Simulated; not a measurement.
CAlBCl (SMILES Cl[B-]1=[C+][Al+]1) (charge +1)

| atom | x (Å) | y (Å) | z (Å) |
| --- | --- | --- | --- |
| C | -0.4192 | 0.9624 | -0.8748 |
| Al | 0.1935 | -0.4717 | -1.7566 |
| B | -0.3502 | 0.4584 | 0.4754 |
| Cl | -0.4177 | 0.2503 | 2.1234 |

Geometry: r2SCAN-D4/def2-SVP.

Theory: isolated molecule in a Gaussian basis; Kohn-Sham density functional theory, functional PBE0.

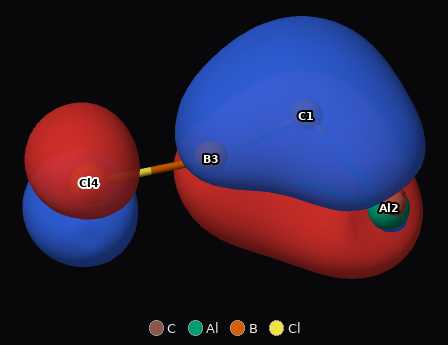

Figure 1. The HOMO at ±0.1 Å⁻³ᐟ² (blue and red are the two phases), seen at a tilt.

Where does this orbital lie, and at what energy?

Its weight (Hirshfeld) is mainly on C1 (about 50 %), B3 (about 20 %), Al2 (about 20 %) and Cl4 (about 15 %); it changes sign across the molecular plane (π type); π-bonding across C1–Al2, C1–B3 and Al2–B3; π-antibonding (a node) across B3–Cl4. Its energy is −12.66 eV.

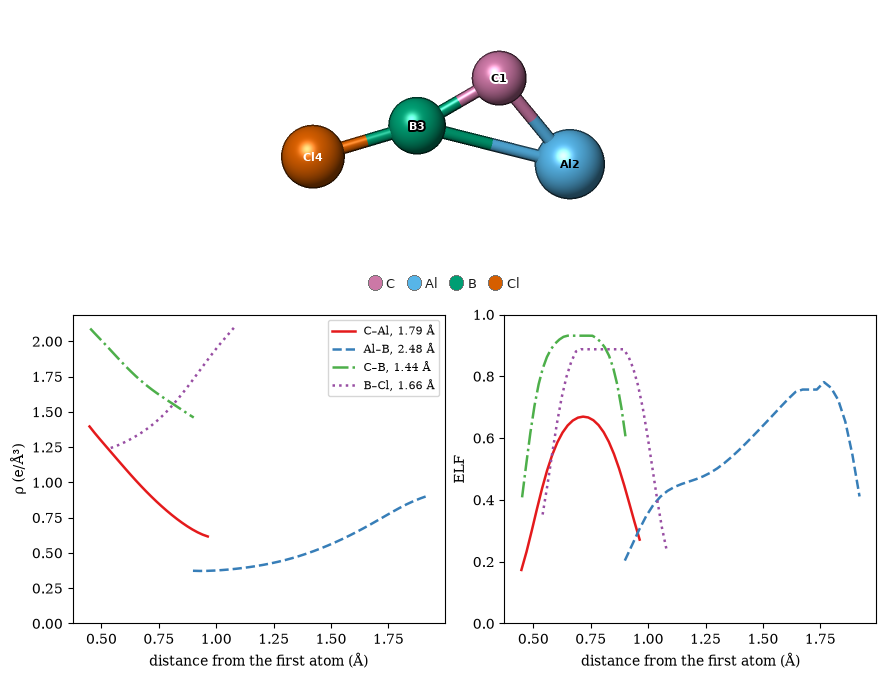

Figure 2. Electron density and electron localisation function along straight lines between neighbouring atoms. The curves leave out the atomic cores. The structure is drawn too.

What can be read from the curves?

C–Al (1.79 Å): ρ at the midpoint is about 0.67 e/Å³; the ELF peaks at about 0.65 in the valence shell of C, 0.7 Å from its nucleus, and is about 0.45 at the midpoint.
Al–B (2.48 Å): the density is about 0.43 e/Å³ at the midpoint, with its minimum of 0.37 e/Å³ about 0.9 Å from Al; the ELF peaks at about 0.80 in the valence shell of B, 0.7 Å from its nucleus, and is about 0.50 at the midpoint.
C–B (1.44 Å): the density is about 1.7 e/Å³ at the midpoint; the ELF peaks at about 0.95 between the atoms, as expected for localised, covalent bonding.
B–Cl (1.66 Å): ρ is about 1.6 e/Å³ halfway; the ELF peaks at about 0.90 between the atoms (a polar covalent bond).

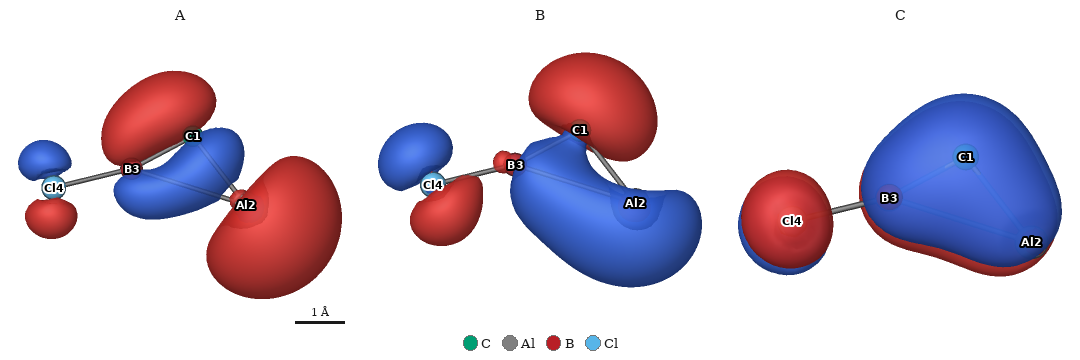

Figure 3. Three frontier orbitals at ±0.1 Å⁻³ᐟ² (blue and red are the two phases), in no order.

Order the three orbitals by energy and name them.

B is the HOMO−1 (−13.68 eV). By Hirshfeld shares it lies mainly on C1 (about 45 %), Al2 (about 30 %), B3 (about 10 %) and Cl4 (about 10 %); it is symmetric in the molecular plane (an in-plane orbital: σ, lone-pair or in-plane π type). C is the HOMO (−12.66 eV). It lies mainly on C1 (about 50 %), B3 (about 20 %), Al2 (about 20 %) and Cl4 (about 15 %); it changes sign across the molecular plane (π type); π-bonding across C1–Al2, C1–B3 and Al2–B3; π-antibonding (a node) across B3–Cl4. A is the LUMO (−10.63 eV). By Hirshfeld shares it lies mainly on Al2 (about 60 %), C1 (about 25 %) and B3 (about 10 %); it is symmetric in the molecular plane (an in-plane orbital: σ, lone-pair or in-plane π type).

What is the HOMO–LUMO gap?

2.03 eV between the orbital energies.

Cost: the run behind this (4 atoms in its input) needed 5.7 s of wall time on one thread of Arm Neoverse V2. Launch command: `dft run input.yaml --threads 1 --pin off --max-ram 2610MiB --events-out events.jsonl --progress --plain --runs-dir runs`. The host was shared, and the program was a development build.
